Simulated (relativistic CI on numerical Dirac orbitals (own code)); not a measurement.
## Run report: Ru⁵⁺, relativistic CI calculation

- system: Ru⁵⁺.
- method: Dirac-Coulomb-Breit CI, KLI orbitals optimised for each configuration, model QED (radiative potential, 1s self-energy scaled to tabulated hydrogen-like ionisation energies), valence Slater integrals scaled by 0.7, one configuration in a parametric crystal field (relativistic CI on numerical Dirac orbitals, in-house)

### Input
```
atom Ru  Z=44  charge=5  electrons=39
nucleus A=102  rms_radius_fm=4.4809
hamiltonian dirac-coulomb  breit=on  qed=on  c_scale=1
orbitals kli  potential=per-configuration
slater_scale 0.7
correlation none
mixing on
configurations
  [Kr] 4d3
end
crystal_field D4h 10Dq=27000 Ds=-680 Dt=690
```

Hardware: 1 CPU thread, shared host.

The program writes its results to a structured record and prints no log; tables and figures of this report are taken from that record.

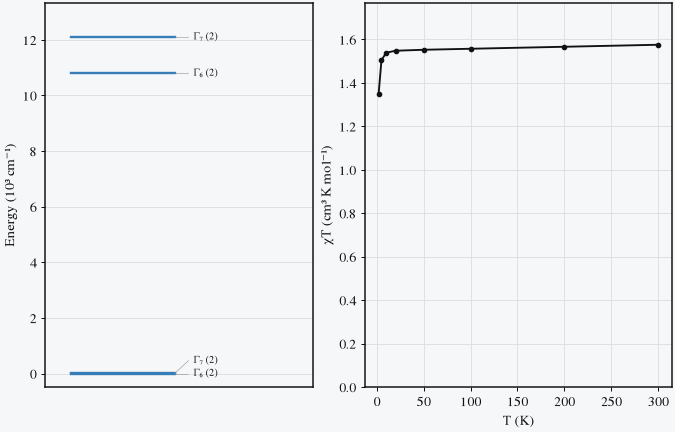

Fig. 1: Ru⁵⁺ (4d³) in a field of D4h symmetry with 10Dq = 27,000, Ds = −680, Dt = 690 cm⁻¹. Labels give the double-group representation and, in brackets, the degeneracy; the lowest 4 of 60 levels are drawn. One open-shell configuration in a parametric field without covalency; powder susceptibility by Van Vleck's formula. The ground level is Γ₆, a Kramers doublet, with total spin S = 1.49 (from expectation values); its principal g values, for an effective spin of 1/2, are 0.01, 0.01 and 5.53. The next level lies at 3.7 cm⁻¹ (Γ₇). The field lowers the ground state by 24,600 cm⁻¹ against the free ion. χT is 1.35 cm³ K mol⁻¹ at 2 K, 1.55 at 50 K and 1.58 at 300 K, an effective moment of 3.55 μB at room temperature.

### Key numbers

- outcome: converged
- levels computed: 60
